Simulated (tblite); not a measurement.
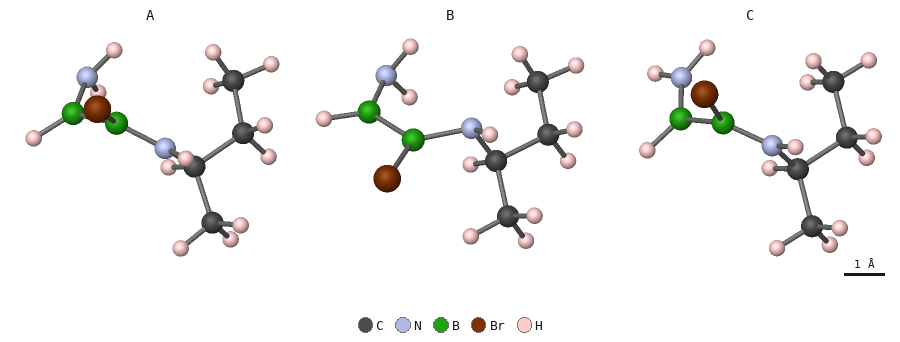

3 geometries from one relaxation of C4H13B2BrN2, in shuffled order. A ball-and-stick model, seen at a tilt.

Theory: tblite 0.8.0, GFN2-xTB geometry optimisation, gas phase. 

Put them in the order of the run, from the start to the converged end.

B, A, C. They are steps 0, 24, 123, at +237.4 kJ/mol, +90.9 kJ/mol relative to the last. The largest move after the best rigid fit is that of the Br atom, 2.20 Å. Largest moves by element: Br 2.20 Å, H 1.51 Å, B 0.50 Å, N 0.46 Å, C 0.36 Å. Some distances before and after: B–N 1.524 → 1.383 Å, B–Br 2.000 → 1.935 Å, H–N 1.055 → 1.007 Å, C–H 1.116 → 1.087 Å. Among the angles between lasting bonds that change: B–N–H 108.1° → 123.9°, C–N–B 112.4° → 127.2°, B–N–H 108.5° → 121.3°. Groups turn about B–B by about 85°. After 123 geometry steps the energy has fallen by 237.4 kJ/mol. Cost: 2 s on 1 thread of Arm Neoverse N1, on a shared host.
